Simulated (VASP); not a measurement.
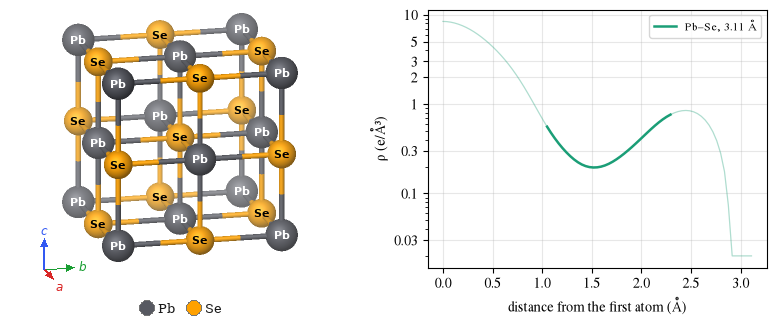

The picture shows: PbSe. Valence pseudo-density along straight lines between neighbouring atoms. Thin, pale parts lie inside the atomic spheres. The structure is drawn too.

Space group Fm-3m; a generated structure, not necessarily the stable one.

Computed with Kohn-Sham DFT of a periodic cell, PBE, VASP PAW PBE potentials, recommended (VASP).

In a PAW calculation such maps are meaningful between the atoms, not at the nuclei.

**What can be read from the curves?**

Pb–Se (3.11 Å): ρ at the midpoint is about 0.2 e/Å³.

Cost: the VASP run behind this (2 atoms in its input) took 40 s on one MPI rank of Intel Xeon Platinum 8488C (Sapphire Rapids). Launch command: `mpirun -np 1 vasp_std > vasp.out`. The host was shared with other jobs, which can slow a run.
